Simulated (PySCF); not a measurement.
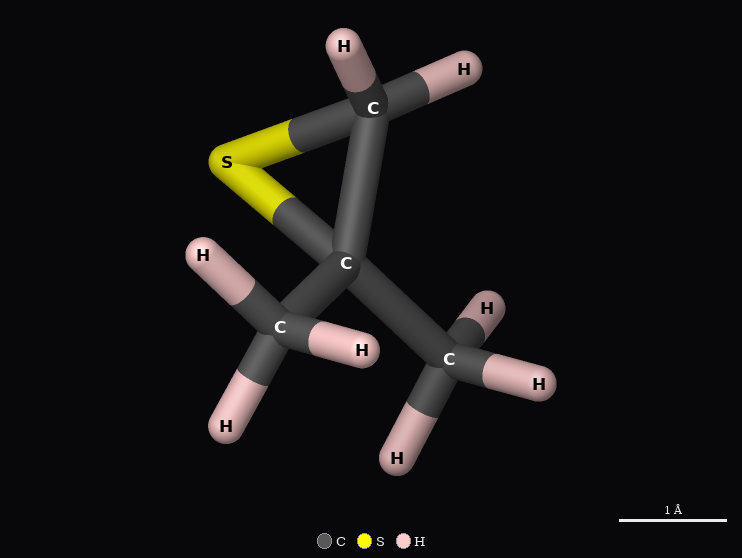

Rendered structure (stick style). Every bond is drawn as one stick, whatever its order.

The computed structure is the end point of a GFN2-xTB optimisation. No frequency run is at hand to confirm it as a minimum.

Description:

It has 13 atoms: 4 carbon, 8 hydrogen and 1 sulfur (C₄H₈S). SMILES: `CC1(C)CS1`. Independent rings (smallest set): 1 of 3 members. Among its groups: thioether. The point group is Cs. Coordination, clear cases only: 2 C tetrahedral.

The parts below concern this one geometry. Atoms keep their numbers from picture to picture.

### Geometry

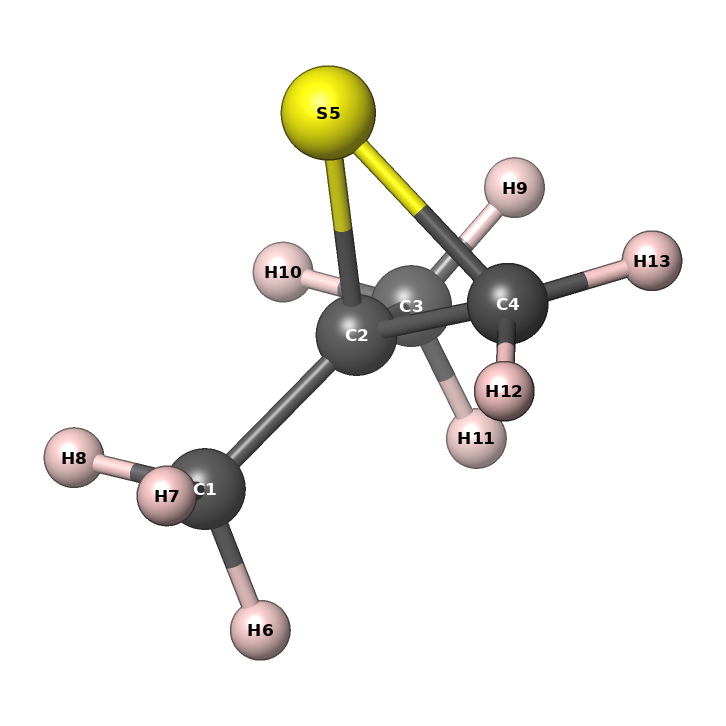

C3 lies behind C2. The molecule seen a little off the C2–C3 bond, C2 in front. Distant atoms are faded towards the background colour. No frequency run is at hand to confirm it as a minimum.

> What is the torsion angle S5–C2–C3–H9? The sign is positive where the front bond must turn clockwise to cover the back bond.

39°, synclinal (gauche).

### Dipole moment

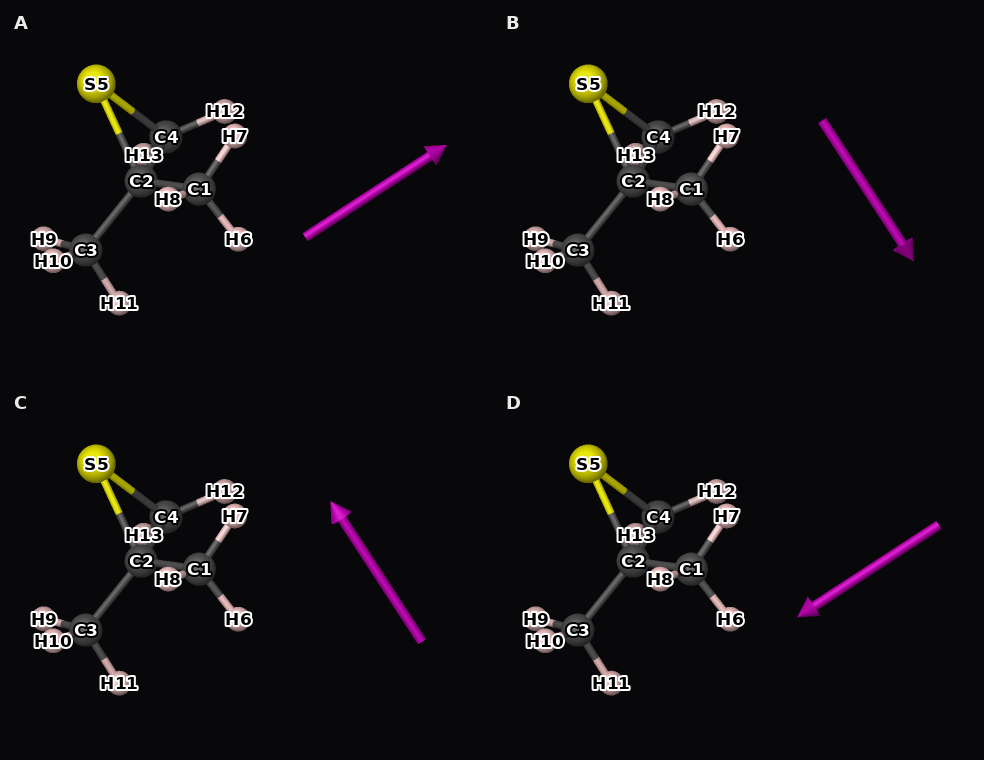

The same molecule four times, each with an arrow. No frequency run is at hand to confirm it as a minimum. Method: B3LYP/def2-SVPD, gas phase (PySCF 2.14.0).

> Which arrow points along the dipole moment, from the negative to the positive end?

B. The dipole moment is 2.12 D; it points from the side of S5 to the side of H6, H11 (the outermost atoms at the two ends).

### Polarisability

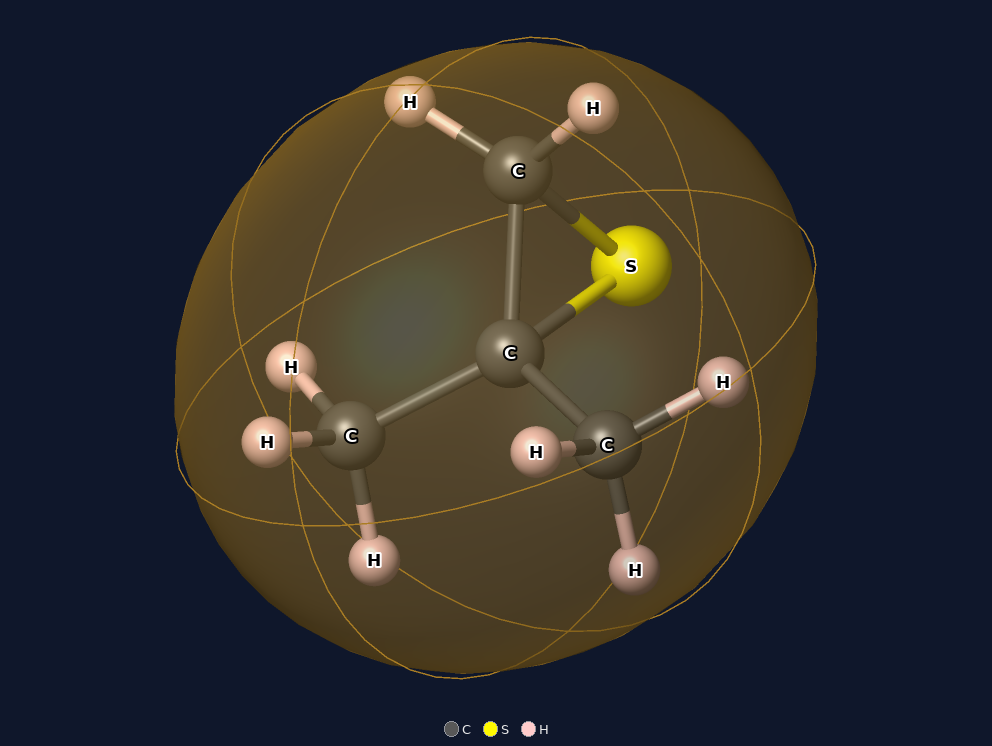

The ellipsoid shows the static dipole polarisability: its half-axes are proportional to the principal values. No frequency run is at hand to confirm it as a minimum. Level of theory: B3LYP/def2-SVPD (PySCF 2.14.0).

> Give the principal values, the mean and the anisotropy.

Principal values 64.0, 64.8, 76.7 bohr³; mean 68.5 bohr³ (10.15 Å³); anisotropy 12.4 bohr³, so the longest axis is 1.20 times the shortest.

### Excitation

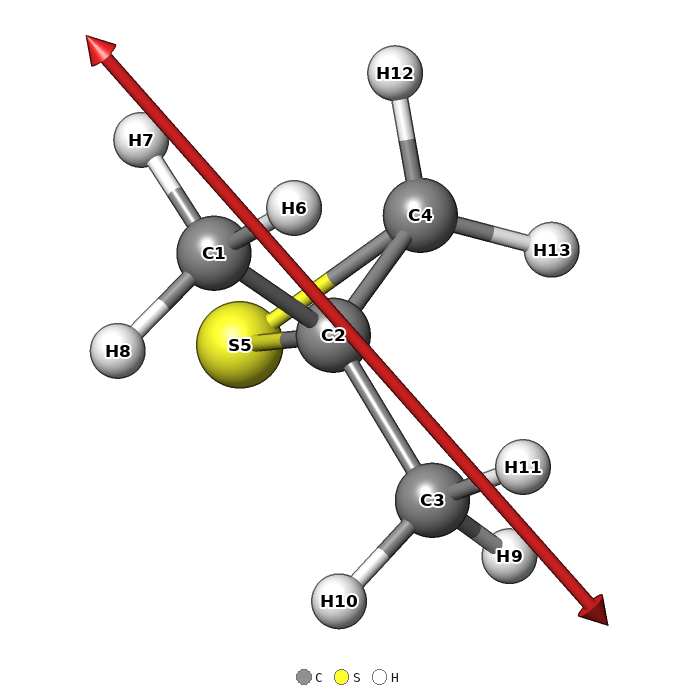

The double arrow shows the direction of the transition dipole to excited singlet state 3 (its length means nothing). No frequency run is at hand to confirm it as a minimum. Method: TDDFT B3LYP/def2-SVPD, vertical, gas phase, core orbitals frozen in the response (PySCF 2.14.0).

> Give its energy, strength and character.

5.99 eV (207 nm), oscillator strength 0.023, mainly HOMO → LUMO+2 (weight 0.99); transition dipole 1.01 D.

Cost: the TDDFT B3LYP/def2-SVPD run behind this (13 atoms in its input) took 18 s on one thread of Arm Neoverse V2, with a peak memory of 0.7 GiB. The host was shared, so the time is rough.
